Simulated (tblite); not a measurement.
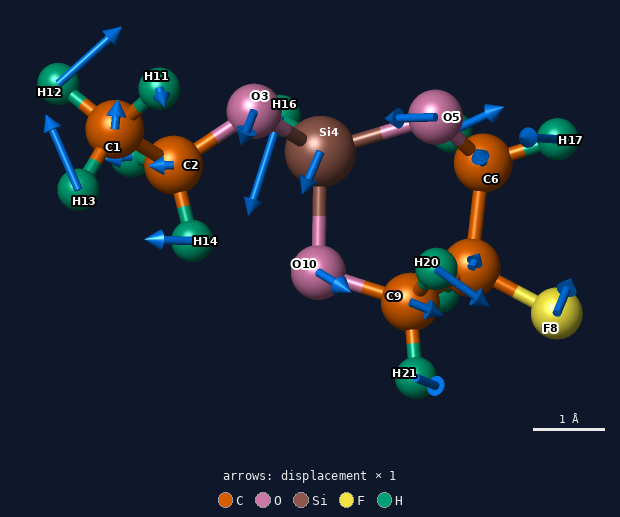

This is a relaxation of C₅H₁₁FO₃Si. The starting structure is drawn; blue arrows show the displacements, at their true length. The two geometries are superimposed by the best rigid fit.

The picture is a ball-and-stick view, seen at a tilt.

The calculation used GFN2-xTB geometry optimisation, gas phase (tblite). 

**Which element moves most?**

Hydrogen: up to 1.49 Å, against 0.90 Å for oxygen.

**What happened in the run?**

The atom that moves furthest after the best rigid fit is an H atom (1.49 Å). By element the largest moves are H 1.49 Å, O 0.90 Å, F 0.76 Å, Si 0.67 Å, C 0.53 Å. Among the contacts that change: O–Si 1.714 → 1.597 Å, O–Si 1.706 → 1.624 Å, H–Si 1.503 → 1.462 Å, C–H 1.121 → 1.086 Å. Among the angles between lasting bonds that change: C–O–Si 108.9° → 128.0°, Si–O–C 105.4° → 120.4°, Si–O–C 107.0° → 121.0°. Among other motions, torsion angles change about C–O by about 75°, C–C by about 60°, C–O by about 50°. Over 126 geometry steps the energy falls by 29.4 kcal/mol.

The GFN2-xTB geometry optimisation behind this (21 atoms in its input) took 2 s on one thread of Arm Neoverse N1, with a peak memory of 0.18 GiB. The host was shared, so the time is rough.
